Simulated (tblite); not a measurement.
Frequency calculation of C4H4F3GaO2

The run: frequency calculation of C4H4F3GaO2, SMILES FC1=C(C(F)F)[O][GaH2-][O+]=C1. Method and program: GFN2-xTB harmonic vibrations, gas phase (tblite 0.8.0).

It belongs to a series of runs on one base structure; here: H on C replaced by CHF2.

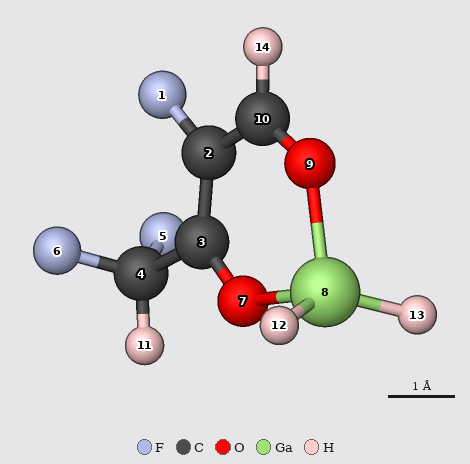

**Figure 1.** The structure as given in the input (ball-and-stick view, seen at a tilt; atoms are numbered from 1 in the order of the input). Sticks mark near contacts.

**Input file**
```
{"job": {"kind": "ir", "xc": "GFN2-xTB", "basis": "xTB"}, "charge": 0, "multiplicity": 1}
F     -1.222247     1.708343     1.186930
C     -0.268652     0.939087     0.628083
C     -0.633947    -0.184602    -0.101257
C     -2.120577    -0.539223    -0.261346
F     -2.798796     0.481822    -0.822737
F     -2.681352    -0.776056     0.942582
O      0.194601    -0.967066    -0.659569
Ga     2.150917    -0.922970    -0.705604
O      2.063176     0.725707     0.370132
C      1.058159     1.330993     0.820959
H     -2.242356    -1.434314    -0.890768
H      2.689537    -2.050752     0.184359
H      2.588242    -0.551758    -2.127972
H      1.222617     2.240315     1.414042
```

The first line tells a small driver script what to run in tblite; the rest is the geometry in Å.

Run on 1 CPU thread, shared host.

Launch command:
```bash
OMP_NUM_THREADS=1 python <driver script> task.json out
```

**Log**
```
mode    cm-1     km/mol
  1      37.1      2.49
  2      63.9      0.00
  3      79.6      0.70
  4     133.9      0.94
  5     178.6     22.12
  6     202.2     11.27
  7     215.4      0.33
  8     273.1     15.94
  9     294.0     15.01
 10     330.3      2.97
 11     341.6      0.12
 12     373.9     36.95
 13     419.9    133.15
 14     425.5     18.04
 15     448.6     46.69
 16     497.4     91.83
 17     582.6     29.91
 18     662.3    223.36
 19     675.3     10.85
 20     686.9     26.33
 21     760.6     19.02
 22     884.4      6.64
 23    1043.4    181.02
 24    1063.8     17.08
 25    1110.2     99.17
 26    1232.2    105.44
 27    1235.0     52.21
 28    1251.4      9.27
 29    1329.3    288.05
 30    1381.1    220.23
 31    1448.8    559.50
 32    1640.0    251.78
 33    1775.4    629.66
 34    1785.8     46.78
 35    2891.1     10.12
 36    2907.1     13.54
```

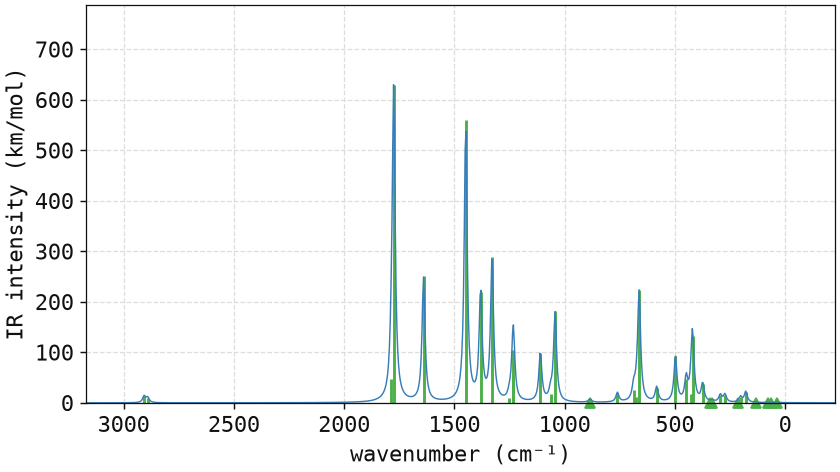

**Figure 2.** Harmonic infrared spectrum, unscaled: sticks (degenerate modes added up, dark ones marked on the axis) with a Lorentzian envelope of 16 cm⁻¹ full width, scaled to the tallest stick. 36 modes from 37 to 2907 cm⁻¹, none imaginary. The strongest line is at 1775 cm⁻¹ (630 km/mol).

**Results in brief**

| quantity | value |
| --- | --- |
| outcome | converged |
| total energy | −929.5110 eV |
| zero-point energy | 43.8330 kcal/mol |
| wall time | 0.53 s |
| peak memory | 0.18 GiB |

Hardware: one thread of Arm Neoverse V1. The machine was shared with other jobs.
